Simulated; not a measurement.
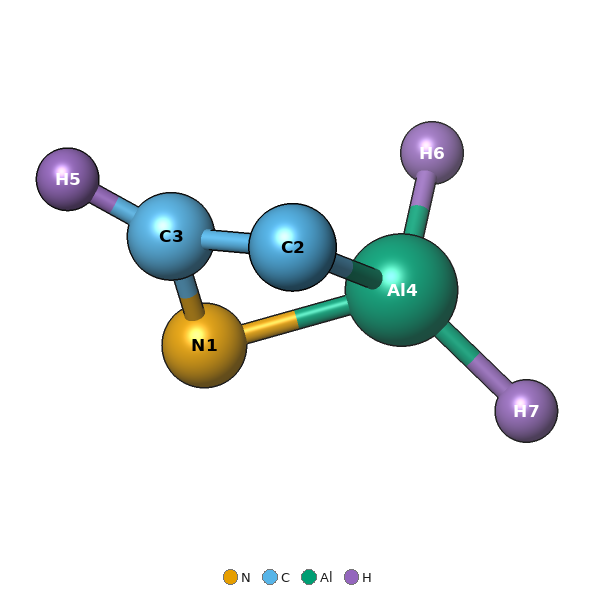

Numbered structure. State: charge −1, singlet. The computed structure is the end point of a PBE-D4/def2-SVPD optimisation. No frequency run is at hand to confirm it as a minimum.

Which atoms are bonded, and how long are the bonds?

```
  bond  length (Å)
 N1–C3       1.366
N1–Al4       1.927
 C2–C3       1.376
C2–Al4       2.039
 C3–H5       1.113
Al4–H6       1.628
Al4–H7       1.636
```

The run behind this (7 atoms in its input) took 29 s (wall time) on 2 threads of Arm Neoverse V1. The host was shared, so the time is rough. The program was a development build.
